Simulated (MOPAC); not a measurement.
**PM6 run of C3H8OS (SMILES COCSC)**

What is the vertical ionisation energy of C3H8OS at PM6? 

Program for the calculation: MOPAC 23.2.5.

3 further runs of the same task are left out: 2 that didn't finish, 1 set aside as unsound or not needed.

**1. Starting point**

C3H8OS has 13 atoms, charge 0, and is taken as a singlet. As SMILES, `COCSC`. The shape was relaxed beforehand at PM6. This is one conformer, not always the lowest.

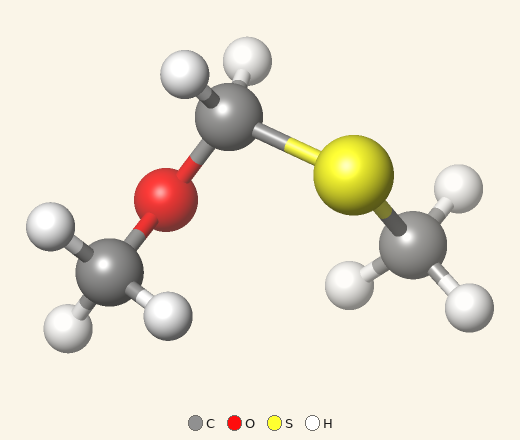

Viewed from a chosen angle; carbon grey, oxygen red, sulfur yellow, hydrogen white.

**2. The harmonic vibrations at PM6**

Contents of c3h8os.mop:

```
PM6 CHARGE=0 THERMO FORCE AUX(PRECISION=6) T=10M THREADS=1
C3H8OS, PM6

C -1.335009 1 1.124516 1 0.850748 1
O 0.000409 1 1.129928 1 0.301963 1
C 0.873093 1 0.150865 1 0.828104 1
S 0.435816 1 -1.504543 1 0.177135 1
C 0.470028 1 -1.230601 1 -1.607220 1
H -1.307356 1 1.337350 1 1.922424 1
H -1.831230 1 0.169407 1 0.647705 1
H -1.817181 1 1.940609 1 0.299653 1
H 1.863530 1 0.483610 1 0.466800 1
H 0.842528 1 0.093447 1 1.928567 1
H -0.132645 1 -2.008238 1 -2.091621 1
H 0.041107 1 -0.250482 1 -1.860900 1
H 1.490010 1 -1.279819 1 -2.001767 1
```

Run with:

```sh
$ mopac c3h8os.mop
```

c3h8os.out, cut to the lines that bear on the results:

```text
MOPAC v23.2.5
PM6 CALCULATION RESULTS
[...]
           Empirical Formula: C3 H8 O S  =    13 atoms
      MOLECULAR POINT GROUP   :   C1
[...]
 DIPOLE           X         Y         Z       TOTAL
 POINT-CHG.    -0.729    -0.102    -0.540     0.913
 HYBRID         0.244    -0.518     0.250     0.625
 SUM           -0.484    -0.620    -0.290     0.839
          GRADIENT NORM =   0.07703
[...]
          ZERO POINT ENERGY      61.092 KCAL/MOL
[...]
 FREQUENCY            52.06         S  4 -- C  5         +17.1% (999.0%)      0.2%
[...]
 FREQUENCY            98.87         C  5 -- H 13         +27.1% (516.4%)      2.4%
[...]
 FREQUENCY          2686.23         C  1 -- H  8         +51.1% ( 73.7%)     99.2%
[...]
 FREQUENCY          2708.15         C  3 -- H  9         +63.6% ( 78.5%)     97.9%
[...]
 FREQUENCY          2757.78         C  1 -- H  8         +46.0% ( 65.3%)     97.6%
[...]
 FREQUENCY          2769.42         C  5 -- H 13         +37.1% ( 58.5%)     96.8%
[...]
   TEMP. (K)   PARTITION FUNCTION   H.O.F.    ENTHALPY  HEAT CAPACITY ENTROPY
                                   KCAL/MOL   CAL/MOLE    CAL/K/MOL  CAL/K/MOL
 298.00  VIB.     0.1510D+03                  2969.6300    18.4048    19.9352
         ROT.     0.1410D+06                   888.2803     2.9808    26.5419
         INT.     0.2128D+08                  3857.9103    21.3856    46.4771
         TRA.     0.8553D+27                  1480.4672     4.9680    39.4723
         TOT.                      -45.774    5338.3775    26.3536    85.9494
 200.00  VIB.     0.2730D+02                  1455.1991    12.7459    13.8476
         ROT.     0.7752D+05                   596.1613     2.9808    25.3532
[...]
           FORCE CONSTANT IN CARTESIAN COORDINATES (Millidynes/A)
    ATOM   CHEMICAL       X               Y               Z
   NUMBER   SYMBOL  FORCE CONSTANT  FORCE CONSTANT  FORCE CONSTANT
      1       C        6.469699        6.651414        6.100149
      2       O        7.026766        5.830568        0.970722
      3       C        6.401454        6.264705        4.616546
      4       S        1.188486        3.149145        4.074641
      5       C        5.665886        5.312007        5.566703
      6       H        1.217995        1.206399        2.941431
      7       H        1.233374        1.241844        2.877171
      8       H        0.951224        3.903298        0.521086
      9       H        3.783970        0.820674        0.776658
     10       H        1.132632        2.036817        2.180863
[...]
 * JOB ENDED NORMALLY *
[...]
```

It took 0.28 s on 1 thread of Arm Neoverse V2, shared host.

**3. The doublet cation: a single-point energy at PM6**

Contents of run.mop:

```
DISP UHF DOUBLET CHARGE=1 1SCF PM6 AUX(PRECISION=9) THREADS=1
job C3H8OS

C     -1.335009 1     1.124516 1     0.850748 1
O      0.000409 1     1.129928 1     0.301963 1
C      0.873093 1     0.150865 1     0.828104 1
S      0.435816 1    -1.504543 1     0.177135 1
C      0.470028 1    -1.230601 1    -1.607220 1
H     -1.307356 1     1.337350 1     1.922424 1
H     -1.831230 1     0.169407 1     0.647705 1
H     -1.817181 1     1.940609 1     0.299653 1
H      1.863530 1     0.483610 1     0.466800 1
H      0.842528 1     0.093447 1     1.928567 1
H     -0.132645 1    -2.008238 1    -2.091621 1
H      0.041107 1    -0.250482 1    -1.860900 1
H      1.490010 1    -1.279819 1    -2.001767 1
```

Run with:

```sh
$ mopac run.mop
```

run.out, cut to the lines that bear on the results:

```text
MOPAC v23.2.5
PM6 CALCULATION RESULTS
[...]
           Empirical Formula: C3 H8 O S  =    13 atoms
      MOLECULAR POINT GROUP   :   C1
[...]
     SCF FIELD WAS ACHIEVED
[...]
                              SUM =        147.90714 KCAL/MOL = FINAL HEAT OF FORMATION
          TOTAL ENERGY            =       -933.80521 EV
          ELECTRONIC ENERGY       =      -3446.46416 EV
          CORE-CORE REPULSION     =       2512.65895 EV
          COSMO AREA              =        130.13 SQUARE ANGSTROMS
          COSMO VOLUME            =        121.11 CUBIC ANGSTROMS
          IONIZATION POTENTIAL    =         14.787638 EV
          ALPHA SOMO LUMO (EV)    =        -14.835 -5.937
          BETA  SOMO LUMO (EV)    =        -14.788 -7.989
          NO. OF ALPHA ELECTRONS  =         16
          NO. OF BETA  ELECTRONS  =         15
          MOLECULAR WEIGHT        =         92.1556         POINT GROUP:  C1
[...]
              NET ATOMIC CHARGES AND DIPOLE CONTRIBUTIONS
  ATOM NO.   TYPE          CHARGE      No. of ELECS.   s-Pop       p-Pop       d-Pop
    1          C          -0.226161        4.2262     1.10982     3.11634
    2          O          -0.319399        6.3194     1.86030     4.45910
    3          C          -0.158706        4.1587     1.14468     3.01403
    4          S           0.682318        5.3177     1.90538     3.24112     0.17118
    5          C          -0.613266        4.6133     1.12218     3.49108
    6          H           0.163391        0.8366     0.83661
    7          H           0.133953        0.8660     0.86605
    8          H           0.197907        0.8021     0.80209
    9          H           0.220049        0.7800     0.77995
   10          H           0.195952        0.8040     0.80405
   11          H           0.236687        0.7633     0.76331
   12          H           0.245871        0.7541     0.75413
[...]
 DIPOLE           X         Y         Z       TOTAL
 POINT-CHG.     0.595    -3.318     0.362     3.391
 HYBRID         0.022     0.105    -0.508     0.520
 SUM            0.617    -3.213    -0.146     3.275
[...]
                    (S**2)  =    0.760928
[...]
 * JOB ENDED NORMALLY *
[...]
```

Run time: 0.04 s. Hardware: 1 thread of Arm Neoverse V2, shared host.

**4. Results**

At PM6:

```
                                          quantity           value
                     run 2, PM6: heat of formation  -45.8 kcal/mol
            run 2, PM6: lowest harmonic wavenumber         52 cm⁻¹
           run 2, PM6: highest harmonic wavenumber       2769 cm⁻¹
                     run 2, PM6: zero-point energy    255.6 kJ/mol
                      doublet cation: total energy    -34.31671 Eh
        doublet cation: HOMO energy (over α and β)       -14.79 eV
        doublet cation: LUMO energy (over α and β)        -7.99 eV
                 doublet cation: heat of formation  147.9 kcal/mol
                              doublet cation: ⟨S²⟩           0.761
vertical ionisation energy (to the doublet cation)        8.399 eV
```

In words: Removing an electron at fixed nuclei costs 8.40 eV (810 kJ/mol). All 33 modes (run 2, PM6) are real, so the shape is a minimum at this level.
